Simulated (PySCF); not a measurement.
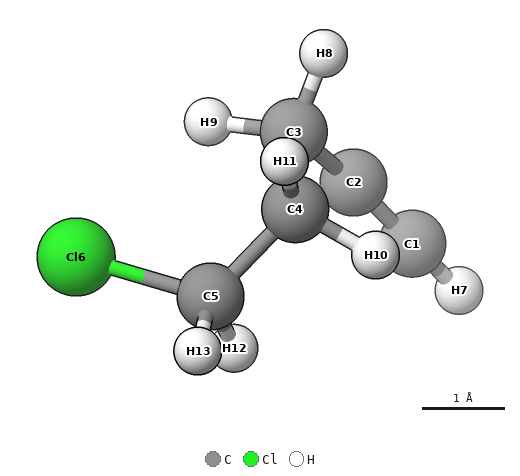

The structure as given in the input (ball-and-stick view, seen at a tilt; atoms are numbered from 1 in the order of the input). Bond lengths as drawn: C–C 1.19 to 1.52 Å, C–Cl 1.79 Å and C–H 1.04 to 1.13 Å.

# NMR shielding calculation of C₅H₇Cl

System: C₅H₇Cl (5-chloro-1-pentyne), SMILES C#CCCCCl.
Method: GIAO PBE0/pcSseg-1 NMR shielding, non-relativistic, gas phase (PySCF 2.14.0).

The geometry comes from this level: GFN2-xTB, MD frame at 4099.5 fs, 300 K. Figures and captions count atoms from 1; the log counts them from 0 in places.

## The input
```
{"job": {"kind": "nmr", "xc": "PBE0", "basis": "pcSseg-1", "pop": false}, "charge": 0, "multiplicity": 1}
C      0.690405    -1.742564     2.575031
C      0.596267    -1.613931     1.391181
C      0.333619    -1.047240     0.111837
C     -0.486760     0.220628     0.320029
C     -1.948774     0.002245     0.472706
Cl    -2.707912    -1.176012    -0.636894
H      0.808727    -2.019468     3.573926
H      1.217996    -0.907783    -0.426909
H     -0.261936    -1.832041    -0.435171
H     -0.172855     0.707587     1.290781
H     -0.324032     0.892016    -0.526388
H     -2.040356    -0.568894     1.430862
H     -2.651563     0.851678     0.512088
```

The first line tells a small driver script what to run in PySCF; the rest is the geometry in Å.

Hardware: 1 CPU thread, shared host.

Launched with:
```bash
OMP_NUM_THREADS=1 python <driver script> task.json out
```

## Output
```
coarse grid: 11400 points
cycle   1  E = -654.3458751928  dE =  7.127e-01  |g| = 3.729e-01  |ddm| = 3.226e+00
cycle   2  E = -654.3560697205  dE = -1.019e-02  |g| = 3.300e-01  |ddm| = 9.734e-01
cycle   3  E = -654.3837561464  dE = -2.769e-02  |g| = 4.497e-02  |ddm| = 4.794e-01
cycle   4  E = -654.3840304143  dE = -2.743e-04  |g| = 2.934e-02  |ddm| = 5.258e-02
cycle   5  E = -654.3842197192  dE = -1.893e-04  |g| = 1.064e-02  |ddm| = 2.744e-02
cycle   6  E = -654.3842444914  dE = -2.477e-05  |g| = 3.276e-03  |ddm| = 9.258e-03
cycle   7  E = -654.3842471036  dE = -2.612e-06  |g| = 6.639e-04  |ddm| = 3.249e-03
final grid: 105392 points
cycle   8  E = -654.4205898493  dE = -3.193e-05  |g| = 6.722e-03  |ddm| = 2.710e-02
cycle   9  E = -654.4205854030  dE =  4.446e-06  |g| = 7.793e-03  |ddm| = 1.374e-02
cycle  10  E = -654.4206006743  dE = -1.527e-05  |g| = 1.143e-03  |ddm| = 7.735e-03
cycle  11  E = -654.4206009297  dE = -2.554e-07  |g| = 4.082e-04  |ddm| = 1.292e-03
cycle  12  E = -654.4206009652  dE = -3.550e-08  |g| = 1.582e-04  |ddm| = 3.544e-04
cycle  13  E = -654.4206009713  dE = -6.087e-09  |g| = 2.556e-05  |ddm| = 1.465e-04
cycle  14  E = -654.4206009714  dE = -1.471e-10  |g| = 6.765e-06  |ddm| = 2.698e-05
```

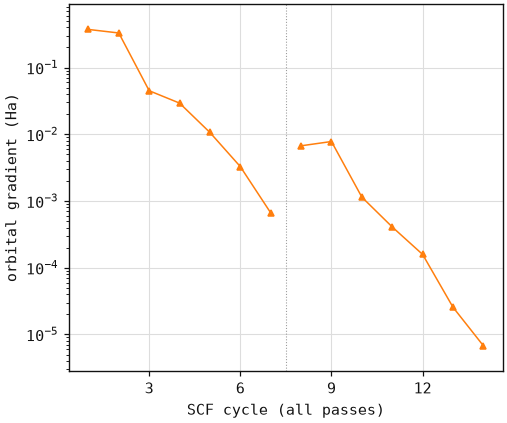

Convergence of the self-consistent field: orbital gradient against the SCF cycle. The dotted line marks the change from a coarse to the final integration grid. The first 7 cycles use a coarse grid, the final grid takes over at cycle 8, and the field converges after 14 cycles in all.

```
converged SCF energy = -654.4206009714

GIAO shielding tensors (ppm)
atom      isotropic    diamagn.    paramagn.     s11        s22        s33       span
  0 C      110.374     256.313    -145.939     35.482     42.685    252.954    217.472
  1 C       92.028     266.119    -174.091    -23.275      3.566    295.791    319.066
  2 C      174.697     247.325     -72.629    164.330    174.534    185.226     20.896
  3 C      147.221     246.049     -98.828    121.156    154.320    166.187     45.031
  4 C      140.523     244.078    -103.555    100.984    144.032    176.553     75.569
  5 Cl     889.291    1145.801    -256.510    754.757    838.087   1075.029    320.272
  6 H       30.581      31.990      -1.409     25.112     25.444     41.188     16.076
  7 H       30.760      30.128       0.631     24.932     28.975     38.372     13.440
  8 H       28.073      26.903       1.170     23.045     27.786     33.389     10.344
  9 H       28.959      30.300      -1.341     24.659     27.383     34.834     10.175
 10 H       29.386      30.409      -1.023     24.123     28.265     35.768     11.645
 11 H       26.674      28.040      -1.366     20.883     26.417     32.723     11.840
 12 H       27.525      27.401       0.125     20.500     27.112     34.964     14.464
```

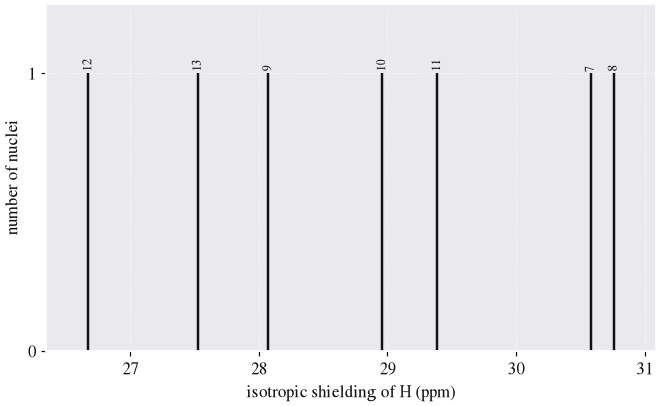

Isotropic shieldings of the hydrogen nuclei in this fixed geometry, labelled by atom number; shielding grows to the right, so chemical shift grows to the left. The least shielded is H12 (26.7 ppm), the most shielded H8 (30.8 ppm).

## Key numbers

| quantity | value |
| --- | --- |
| outcome | converged |
| total energy | −654.420601 hartree |
| HOMO | −7.76 eV |
| LUMO | 0.75 eV |
| dipole moment | 1.96 D |
| isotropic shielding, C | 92.0 to 174.7 ppm |
| isotropic shielding, Cl | 889.3 ppm |
| isotropic shielding, H | 26.7 to 30.8 ppm |
| wall time | 19 s |
| peak memory | 0.74 GiB |

Hardware used: one thread of Arm Neoverse V1. The machine was shared with other jobs.
